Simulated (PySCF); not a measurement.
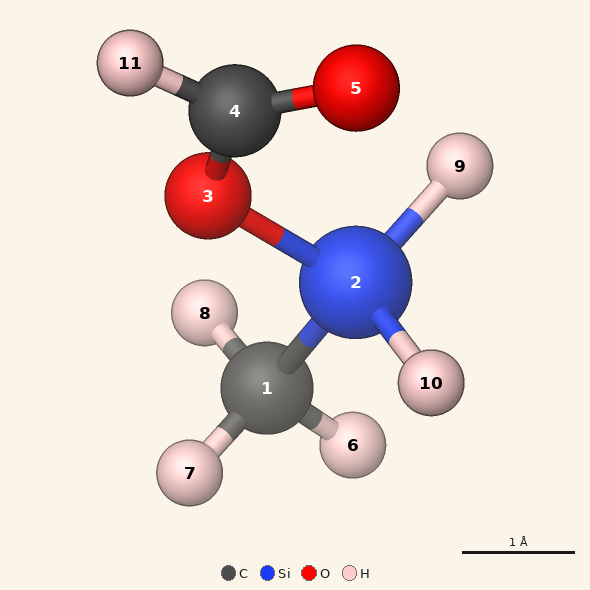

Orthographic view. Atoms fade into the background with distance from the viewer. The geometry was computed by an optimisation with PBE0-D3(BJ)/def2-SVP. No frequency run is at hand to confirm it as a minimum.

Give the geometry as a Z-matrix, atoms in numerical order, with these reference atoms: 2 to 1; 3 to 2, 1; 4 to 3, 2, 1; 5 to 4, 3, 2; 6 to 1, 2, 3; 7 to 1, 6, 2; 8 to 1, 7, 6; 9 to 2, 3, 4; 10 to 2, 9, 3; 11 to 4, 5, 3.

```
C  
Si   1   1.861
O    2   1.728   1   104.2
C    3   1.327   2   119.1   1   179.7
O    4   1.200   3   124.7   2     0.2
H    1   1.101   2   110.2   3   178.0
H    1   1.100   6   108.2   2  -121.5
H    1   1.100   7   108.4   6   117.0
H    2   1.488   3   108.7   4   -60.8
H    2   1.488   9   111.0   3  -119.5
H    4   1.111   5   124.1   3   179.9
```

The PBE0-D3(BJ)/def2-SVP geometry optimisation behind this (11 atoms in its input) took 34 s on one thread of Intel Xeon Platinum 8259CL, with a peak memory of 0.43 GiB. The host was shared with other jobs.
